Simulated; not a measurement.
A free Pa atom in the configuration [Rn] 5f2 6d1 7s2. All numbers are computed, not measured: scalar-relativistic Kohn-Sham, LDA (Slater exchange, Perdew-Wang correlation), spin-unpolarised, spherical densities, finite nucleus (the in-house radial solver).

```
Z 91
configuration [Rn] 5f2 6d1 7s2
relativity scalar-relativistic
functional lda,pw
spin unpolarised
nucleus finite rms 5.6995 fm
c 137.035999084
```

Wanted: the electron density ρ(r) on a logarithmic scale.

The density falls from 2.4×10⁶ electrons/bohr³ at the inner end (r = 0.00055 bohr) to 0.001 at r = 5.41 bohr, a common measure of the size of an atom or ion. The steps in the slope mark the shells; the radial density has its minima at 0.018, 0.076 and 0.21 bohr.

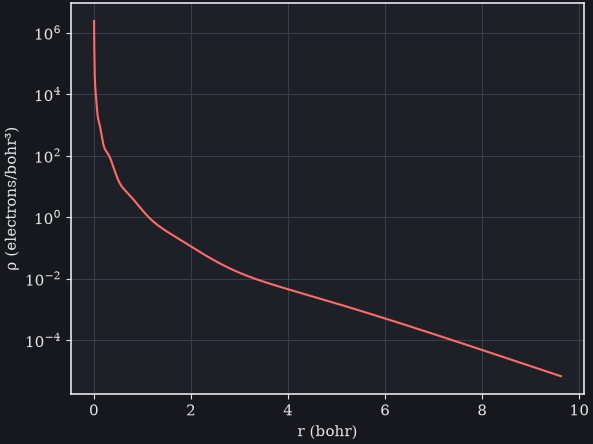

Cost: the run behind this took 0.14 s of wall time on one thread (processor not recorded).
